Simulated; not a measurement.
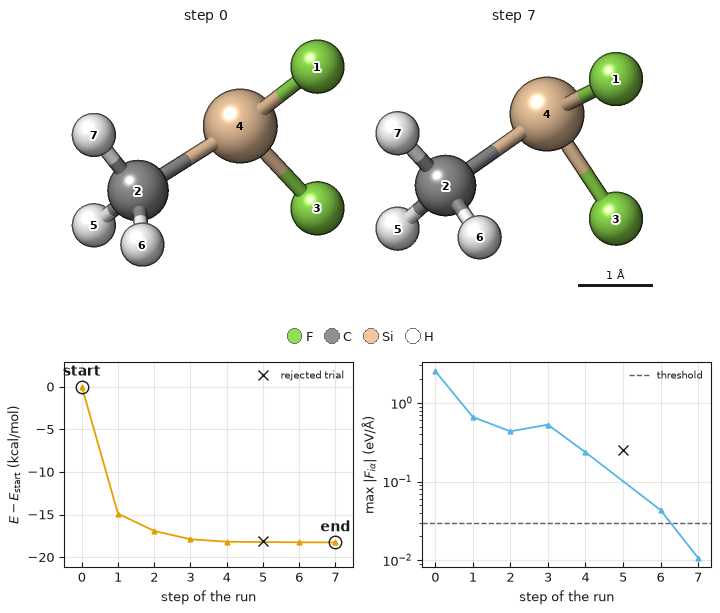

First and last geometry of a relaxation of CH3F2Si (charge −1), with the history of the run. Style: ball-and-stick. Shown from a free direction.



All numbers below come from RKS PBE-D4/def2-SVPD. Settings: force threshold 0.03 eV/Å; at most 250 steps.

Did the run converge, and what did it change?

Answer. It converged. After 6 accepted moves (7 points after the start) the energy has fallen by 18.3 kcal/mol. Largest force component: 2.5 eV/Å at the start, 0.011 eV/Å at the end. The line search rejected the trial step at point 5 of the run, counted from 0. The atom that moves furthest after the best rigid fit is H6 (0.42 Å). Largest moves by element: H 0.42 Å, F 0.26 Å, Si 0.24 Å, C 0.10 Å. Among the contacts that change: C2–Si4 1.876 → 1.963 Å, C2–H5 1.060 → 1.112 Å, F1–Si4 1.710 → 1.751 Å. Bond angles that change, for instance: Si4–C2–H6 129.1° → 110.9°, F1–Si4–C2 111.4° → 95.6°, H5–C2–H6 102.9° → 108.5°.

The run behind this (7 atoms in its input) took 13 s of wall time on 2 threads of Arm Neoverse V2. Launch command: `dft run in.yaml --threads 2 --pin off --events-out ev --progress --plain --max-ram 4352MiB`. The host was shared with other jobs. The program was a development build.
